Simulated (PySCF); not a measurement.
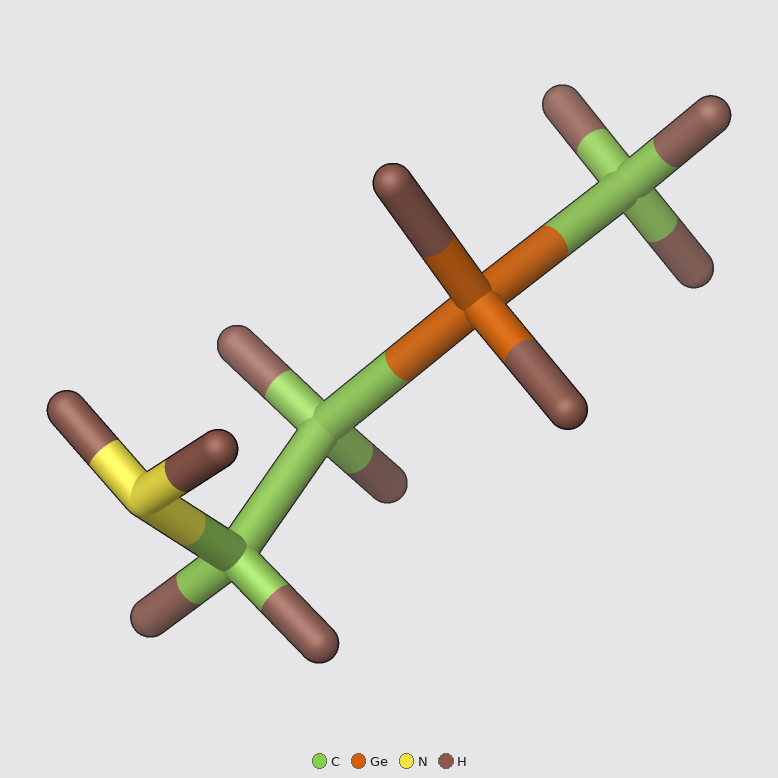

The computed structure is the end point of a GFN2-xTB optimisation. No frequency run is at hand to confirm it as a minimum. Method: B3LYP/def2-SVPD, gas phase (PySCF 2.14.0). Excitations: vertical, linear response.

Give the LUMO energy (Kohn–Sham orbital) at this level.

0.21 eV.

Estimate the dipole moment.

1.72 D.

What is the lowest vertical singlet excitation?

5.91 eV.

What is the brightest of the 8 lowest singlets?

7.46 eV.

The geometry is semi-empirical. Around Ge such bond lengths and angles can be off by a tenth of an ångström or more and by several degrees, and values that hang on the shape move with them.

The TDDFT B3LYP/def2-SVPD run behind this (16 atoms in its input) took 65 s of wall time on one thread of Arm Neoverse V1, with a peak memory of 0.84 GiB. The host was shared with other jobs.
